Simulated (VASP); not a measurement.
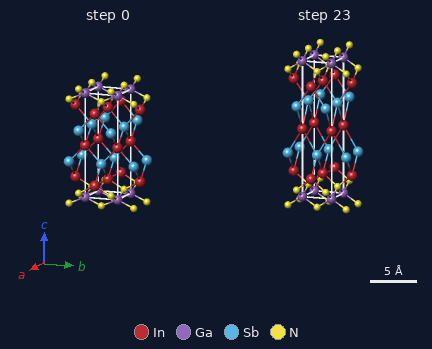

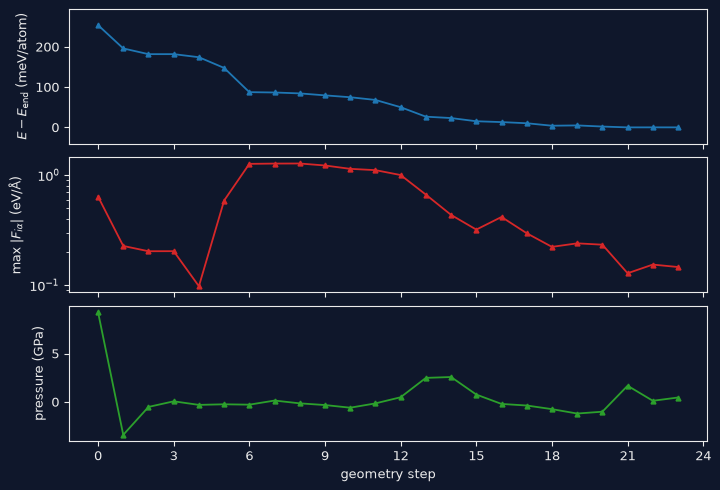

First and last geometry of a relaxation of crystalline In3GaSb2N2 (a generated structure, set up in P-4m2), with the history of the run. Style: ball-and-stick. Shown: the cell of the calculation, slightly off an axis.

The run lets cell and atoms move.

Level of theory: Kohn-Sham DFT of a periodic cell, PBE, VASP PAW PBE potentials, recommended (VASP 6.6.1).

Input
```
SYSTEM = In3GaSb2N2
ALGO     = Fast           ! electronic algorithm
EDIFF    = 1E-4           ! SCF threshold, eV
EDIFFG   = -0.08          ! ionic threshold
ENCUT    = 520            ! plane-wave cutoff, eV
GGA      = PE             ! functional
IBRION   = 2              ! ionic algorithm
ISIF     = 3              ! what is computed and relaxed
ISMEAR   = 0              ! smearing method
LASPH    = .TRUE.         ! aspherical terms in the spheres
LCHARG   = .FALSE.        ! write CHGCAR
LREAL    = .FALSE.        ! projectors in reciprocal space
LWAVE    = .FALSE.        ! write WAVECAR
NELM     = 60             ! most SCF steps
NSW      = 24             ! ionic steps
PREC     = Normal         ! precision mode
SIGMA    = 0.15           ! smearing width, eV
```

Command:
```bash
cat potpaw_PBE.64/In_d/POTCAR potpaw_PBE.64/Ga_d/POTCAR potpaw_PBE.64/Sb/POTCAR potpaw_PBE.64/N/POTCAR > POTCAR
mpirun -np 1 vasp_std > vasp.out
```

> What do the curves and the structures tell?

The relaxation stopped without meeting its thresholds, so the last structure isn't shown to be converged. Over 23 geometry steps the energy falls by 254 meV per atom. The largest force component goes from 0.64 to 0.15 eV/Å. The pressure goes from 9.29 to 0.46 GPa. The largest moves relative to the cell, 0.25 Å, are those of Sb atoms. By element the largest moves are Sb 0.25 Å, In 0.07 Å. N and Ga stay in place. The drawn cell changes as follows: a = b 3.800 → 3.420 Å (−10.0 %), c 11.570 → 15.075 Å (+30.3 %); the volume changes by +5.6 %. Some distances before and after: In–Sb 2.735 → 3.291 Å, In–Sb 2.777 → 2.880 Å, Ga–N 2.065 → 2.008 Å, In–N 2.139 → 2.183 Å. Among the angles between lasting bonds that change: In–Sb–In 88.0° → 62.6°, Sb–In–Sb 88.0° → 62.6°, N–In–N 125.3° → 103.2°. The space group stays P-4m2 (No. 115). It ran on 1 thread of Intel(R) Xeon(R) Platinum 8259CL CPU @ 2.50GHz (Skylake/Cascade Lake) (shared host).

Timing: the PBE cell relaxation behind this (8 atoms in its input) lasted 16 min of wall time on one MPI rank of Intel Xeon Platinum 8259CL (Skylake/Cascade Lake). The machine was shared, so the time is rough.
